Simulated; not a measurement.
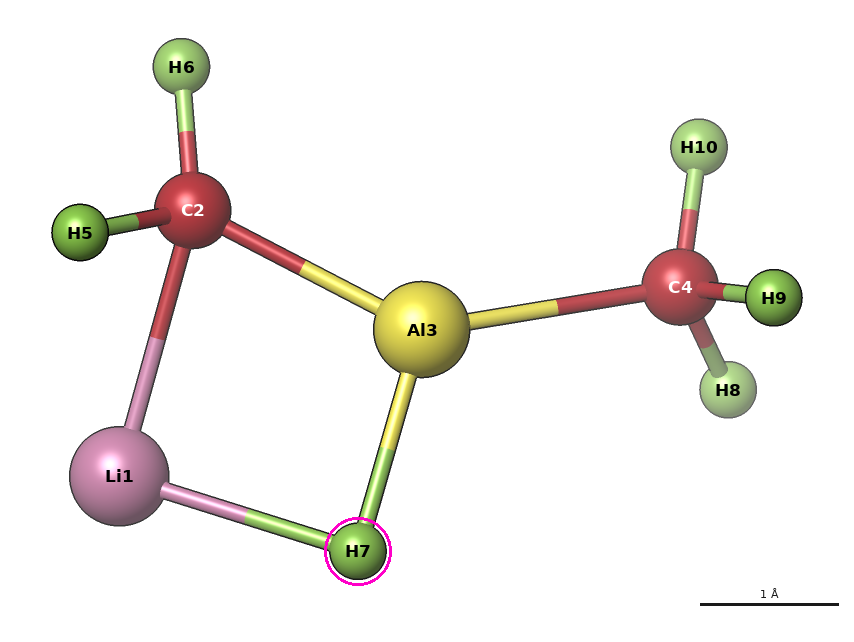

Orthographic view. Atoms fade into the background with distance from the viewer. The geometry was computed by an optimisation with PBE-D4/def2-SVP. No frequency run is at hand to confirm it as a minimum.

Question: Name the neighbours of the circled atom.

Answer: The circled atom is H7; it is bonded to Li1, Al3.

Question: What is the shortest path along bonds from the circled atom to H8?

Answer: H7–Al3–C4–H8, 3 bonds; through space the two are 3.30 Å apart.

Question: Of C4 and H9, which is nearer the viewer?

Answer: H9; the bond to C4 points away from the viewer, so it looks shorter than its 1.11 Å.

Cost: the calculation behind this (10 atoms in its input) needed 30 s (wall time) on 2 threads of Arm Neoverse V2. The host was shared, so the time is rough. The program was a development build.
